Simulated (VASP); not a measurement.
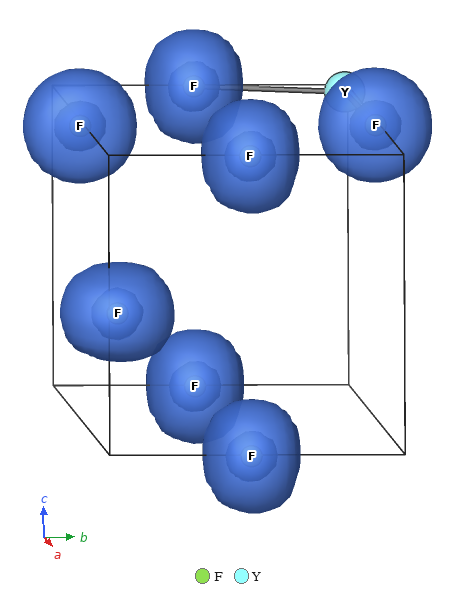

Figure 1: YF3. Isosurface of the electron localisation function at 0.75 (blue), seen slightly off an axis. Core shells and regions of very low density are left out. Sticks mark near contacts.

Space group P1; a generated structure, not necessarily the stable one; not relaxed (largest force 0.9 eV/Å); computed pressure about 13 GPa in this cell.

Level of theory: Kohn-Sham DFT of a periodic cell, PBE, VASP PAW PBE potentials, recommended in VASP 6.6.1.

Core electrons are frozen (PAW), and the valence fields are smoothed inside the atomic spheres.

**Where are the electrons localised?**

At this value the surface marks out three regions wrapped around F (the valence shell of each), counted in one cell of 4 atoms. Regions shared between cells count once. Profiles from the grid: Y–F (2.05 Å): the ELF peaks at about 0.80 in the valence shell of F, 0.5 Å from its nucleus, and drops to about 0.15 between the two atoms (an ionic contact with no shared pair). Y–F (2.11 Å): the ELF peaks at about 0.85 in the valence shell of F, 0.6 Å from its nucleus, and drops to about 0.15 between the two atoms (an ionic contact with no shared pair).

**Metal or insulator at this level of theory?**

It is gapped, with a Kohn–Sham gap of 7.3 eV on the k-point mesh (the band edges may lie off the mesh, which would make the gap smaller).

Cost: the PBE single point behind this (4 atoms in its input) took 20 s (wall time) on one MPI rank of Intel Xeon 6975P-C (Granite Rapids). Command: `mpirun -np 1 vasp_std > vasp.out`. The host was shared with other jobs, which can slow a run.
